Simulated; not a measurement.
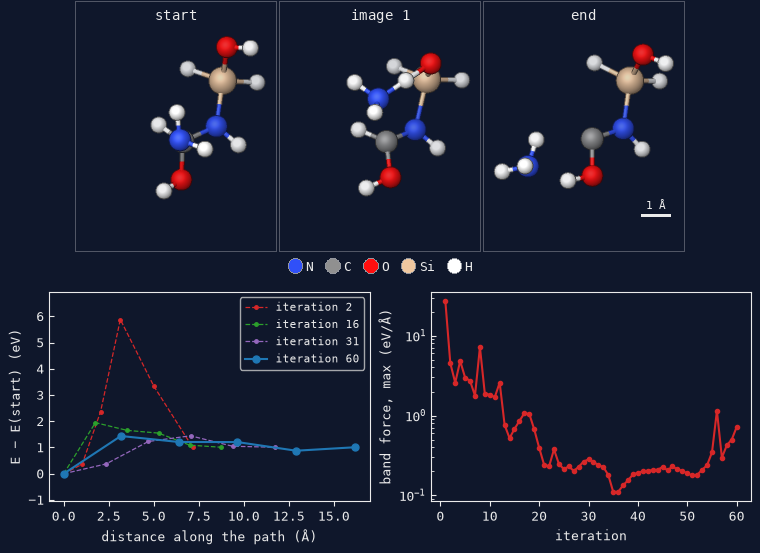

A nudged-elastic-band calculation for CH₈N₂O₂Si. Images are numbered from 0 (start) to 5 (end). The plot follows the band through its iterations. Style: ball-and-stick. Shown from a free direction.

These are results of an electronic-structure code, RKS PBE/6-31G*, not measurements. Run with 4 movable images; no climbing image; force threshold 0.03 eV/Å; iteration limit 60; starting path through a guess of the saddle point.

Q: Did the band converge, and can the barrier be trusted?

A: The result isn't final. The band hadn't converged when the run stopped after 60 iterations. The largest component of the band force went from 27 to 0.72 eV/Å. The barrier read from it is provisional: over the last two iterations the highest image moved from 1.52 eV to 1.44 eV. The first iteration put the highest image at 8.40 eV. Relative to the start the highest point is image 1 at +1.44 eV and the end lies at +1.01 eV, but the profile dips to +0.88 eV at image 4 on the way, so there may be an intermediate minimum, or an end is no minimum.

Cost: 11 min on 2 threads of Intel(R) Xeon(R) Platinum 8259CL CPU @ 2.50GHz (Skylake/Cascade Lake) (shared host), peak memory 0.18 GiB.
